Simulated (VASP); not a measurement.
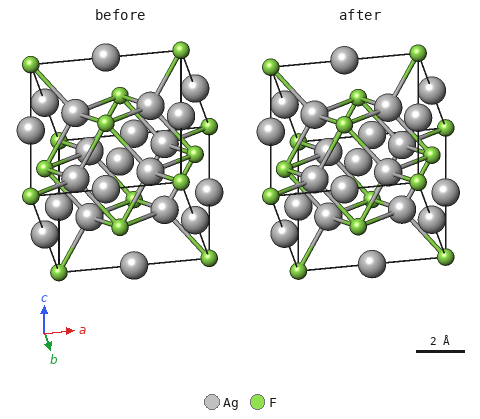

The structure of crystalline Ag$_{3}$F (a generated structure, set up in Fm-3m) before (left) and after (right) a relaxation, at one scale.

The picture is a ball-and-stick view of the conventional cell (4 times the calculation's cell), seen from a free direction. Lengths and directions refer to the drawn axes.

The run lets cell and atoms move.

These are results of VASP 6.6.1, Kohn-Sham DFT of a periodic cell, PBE, VASP PAW PBE potentials, recommended, not measurements.

Input file:
```
PREC     = Accurate       # precision mode
ENCUT    = 600            # plane-wave cutoff, eV
EDIFF    = 1E-7           # SCF threshold, eV
ISMEAR   = -1             # smearing method
SIGMA    = 0.05           # smearing width, eV
LREAL    = F              # projectors in reciprocal space
LASPH    = T              # aspherical terms in the spheres
NELM     = 60             # most SCF steps
ALGO     = Fast           # electronic algorithm
ISIF     = 3              # what is computed and relaxed
LWAVE    = F              # write WAVECAR
LCHARG   = F              # write CHGCAR
GGA      = PE             # functional
IBRION   = 2              # ionic algorithm
NSW      = 40             # ionic steps
EDIFFG   = -0.02          # ionic threshold
PSTRESS  = 50
```

Command:
```bash
cat potpaw_PBE.64/Ag/POTCAR potpaw_PBE.64/F/POTCAR > POTCAR
mpirun -np 1 vasp_std > vasp.out
```

**What changed between the two?**

No atom moves by more than 0.005 Å relative to the cell. The volume changes by −5.8 %, with a = b = c 6.432 → 6.305 Å (−2.0 %). Some distances before and after: Ag–Ag 2.785 → 2.730 Å, Ag–F 2.785 → 2.730 Å. The space group stays Fm-3m (No. 225). The energy rises by 13.1 meV per atom in 2 geometry steps. With the target pressure of 5 GPa, the enthalpy E + pV changes by −17.0 meV per atom. All forces vanish by symmetry, so only the cell relaxes. Pressure: −0.32 GPa at the start and 4.99 GPa at the end.

The PBE cell relaxation behind this (4 atoms in its input) took 28 s of wall time on one MPI rank of Intel Xeon 6975P-C (Granite Rapids). The host was shared with other jobs, which can slow a run.
